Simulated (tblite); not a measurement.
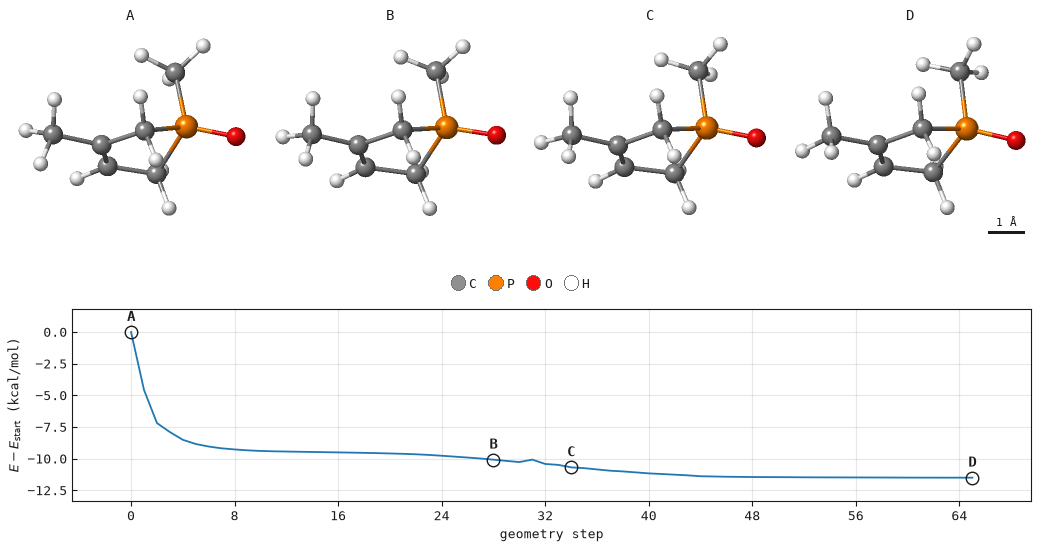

Frames of a relaxation of C6H11OP, marked on the history of the run. The picture is a ball-and-stick view, seen at a tilt.

Method: GFN2-xTB geometry optimisation, gas phase (tblite). 

Q: What happens along the run?

A: The atom that moves furthest after the best rigid fit is an H atom (0.94 Å). Largest moves by element: H 0.94 Å, C 0.14 Å, O 0.11 Å, P 0.08 Å. Some distances before and after: C–H 1.133 → 1.086 Å, C–C 1.284 → 1.328 Å, C–P 1.806 → 1.845 Å, C–C 1.464 → 1.495 Å. Among the angles between lasting bonds that change: H–C–H 114.9° → 107.9°, H–C–H 112.5° → 107.5°, H–C–H 105.5° → 110.3°. Groups turn about C–P by about 40°, C–C by about 30°. Over 65 geometry steps the energy falls by 11.5 kcal/mol. The run took 0.74 s on 1 thread of Arm Neoverse N1, with other jobs on the host. From step 0 to 28: an H atom moves most (0.35 Å), energy −10.1 kcal/mol. From step 28 to 34: an H atom moves most (0.26 Å), energy −0.61 kcal/mol. From step 34 to 65: an H atom moves most (0.34 Å), energy −0.82 kcal/mol.

```json
{"step": "0", "E − E(0), kcal/mol": "0.00"}
{"step": "1", "E − E(0), kcal/mol": "-4.57"}
{"step": "2", "E − E(0), kcal/mol": "-7.18"}
{"step": "3", "E − E(0), kcal/mol": "-7.90"}
{"step": "4", "E − E(0), kcal/mol": "-8.51"}
{"step": "5", "E − E(0), kcal/mol": "-8.84"}
{"step": "6", "E − E(0), kcal/mol": "-9.04"}
{"step": "7", "E − E(0), kcal/mol": "-9.18"}
{"step": "8", "E − E(0), kcal/mol": "-9.27"}
{"step": "9", "E − E(0), kcal/mol": "-9.34"}
{"step": "10", "E − E(0), kcal/mol": "-9.38"}
{"step": "13", "E − E(0), kcal/mol": "-9.45"}
{"step": "16", "E − E(0), kcal/mol": "-9.50"}
{"step": "19", "E − E(0), kcal/mol": "-9.56"}
{"step": "22", "E − E(0), kcal/mol": "-9.65"}
{"step": "24", "E − E(0), kcal/mol": "-9.76"}
{"step": "27", "E − E(0), kcal/mol": "-9.98"}
{"step": "30", "E − E(0), kcal/mol": "-10.26"}
{"step": "33", "E − E(0), kcal/mol": "-10.48"}
{"step": "36", "E − E(0), kcal/mol": "-10.84"}
{"step": "39", "E − E(0), kcal/mol": "-11.08"}
{"step": "42", "E − E(0), kcal/mol": "-11.26"}
{"step": "45", "E − E(0), kcal/mol": "-11.40"}
{"step": "48", "E − E(0), kcal/mol": "-11.44"}
{"step": "51", "E − E(0), kcal/mol": "-11.46"}
{"step": "53", "E − E(0), kcal/mol": "-11.47"}
{"step": "56", "E − E(0), kcal/mol": "-11.48"}
{"step": "59", "E − E(0), kcal/mol": "-11.49"}
{"step": "62", "E − E(0), kcal/mol": "-11.49"}
{"step": "65", "E − E(0), kcal/mol": "-11.49"}
```
